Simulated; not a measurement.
How methods differ on SnH2F (SMILES [F][SnH2])

The species is SnH2F (4 atoms), meant as a doublet with charge 0. As SMILES, `[F][SnH2]`. The shape is that of a PBE0-D4/def2-TZVP optimisation.

Each level gives the electronic atomisation energy (eV). The values are calculated. Electronic energies at fixed atoms, without zero-point motion or spin-orbit coupling.

```csv
level,kind,program,value (eV),less FCI/STO-3G,CPU time (all runs)
UBLYP/STO-3G,GGA,unnamed code,13.40,+3.01,4.3 s
U-r2SCAN/STO-3G,meta-GGA,unnamed code,12.98,+2.59,15 s
UB3LYP/STO-3G,global hybrid,unnamed code,12.88,+2.49,4.2 s
UCAM-B3LYP/STO-3G,range-separated hybrid,unnamed code,12.87,+2.48,4.5 s
UB2PLYP/STO-3G,double hybrid,unnamed code,11.78,+1.39,4.1 s
UMP2/STO-3G,perturbation theory,unnamed code,9.90,-0.49,0.79 s
UBCCD(T)/STO-3G,coupled cluster or CI,unnamed code,10.36,-0.03,1.2 s
UCCSD/STO-3G,coupled cluster or CI,unnamed code,10.29,-0.10,1.1 s
FCI/STO-3G,exact in the basis,unnamed code,10.39,0.00,3.9 s
```

FCI/STO-3G is exact within its basis and frozen core, so for wave-function methods in that basis the difference is their error; functionals converge differently with the basis, so for them it is only a difference. All-electron rows without a relativistic Hamiltonian named are non-relativistic. The values span 9.90 to 13.40 eV. All rows use very small basis sets, so even the best lies far from the true value. In the correlated wave-function rows the outer d shell of Sn is correlated, in sets not made for it. CPU times are rough (shared hosts): they show what a rung costs within a factor of a few.

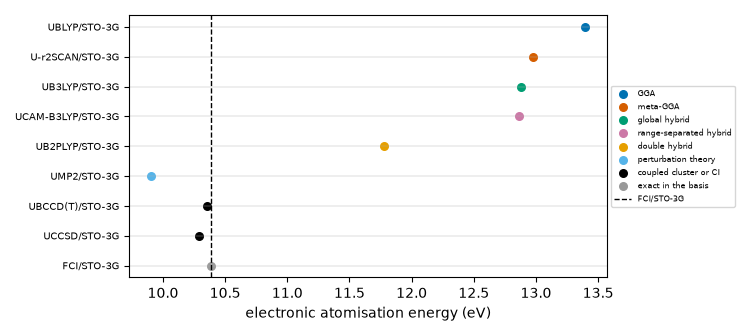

The values of the table, level by level.

Hardware for the timed run behind this: one thread of Arm Neoverse V2. The machine was shared with other jobs. The program was a development build.
